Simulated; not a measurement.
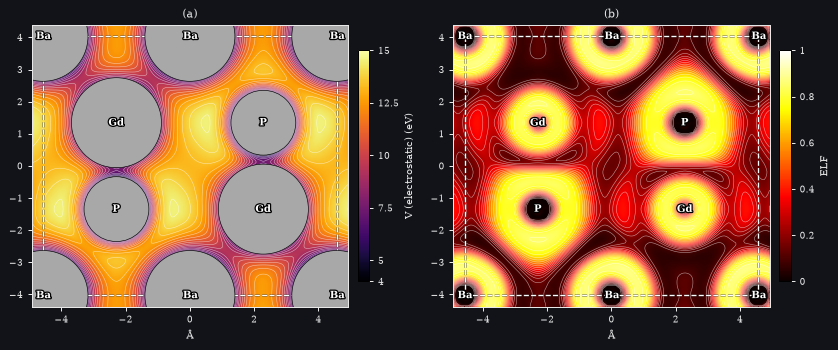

Figure 1: BaGdP. (a) electrostatic potential (local pseudopotential plus Hartree) felt by an electron; (b) electron localisation function on the (110) plane of the conventional cell. Grey discs cover the atomic cores in the potential map.

Space group P6₃/mmc; built by placing these elements on a known structure type; computed pressure about 5 GPa in this cell; site moments Gd: +7.3 μB (×2) in one cell of 6 atoms, with smaller moments on Ba (up to +0.25 μB) and P (up to −0.05 μB) (parallel moments (a ferromagnetic arrangement) in this solution); spin-polarised.

Computed with DFT, PAW plane waves, r2SCAN.

Core electrons are frozen (PAW), and the valence fields are smoothed inside the atomic spheres.

**What does the map show?**

The section cuts through Ba, P and Gd sites. Gd–P (2.69 Å): the ELF peaks at about 0.85 in the valence shell of P, 0.9 Å from its nucleus, and is about 0.30 at the midpoint. Ba–P (3.53 Å): the ELF peaks at about 0.85 in the valence shell of P, 0.9 Å from its nucleus, and drops to about 0.10 between the two atoms: no shared electron pair shows on this line. The features right at Ba and Gd lie inside the PAW spheres, where the map follows smoothed inner orbitals and isn't to be read closely. Outside the cores the potential energy rises away from the atoms and is highest about 1.8 Å from the nearest atoms; its zero is arbitrary.

**Which way does charge flow, and how much by Bader's partition?**

Electrons move from Ba and Gd towards P. Bader charges: Ba +0.91, P −1.84 and Gd +0.93 e.

Time and hardware: the run behind this (6 atoms in its input) took 3 min of wall time on 2 threads (processor not recorded). The program was a development build.
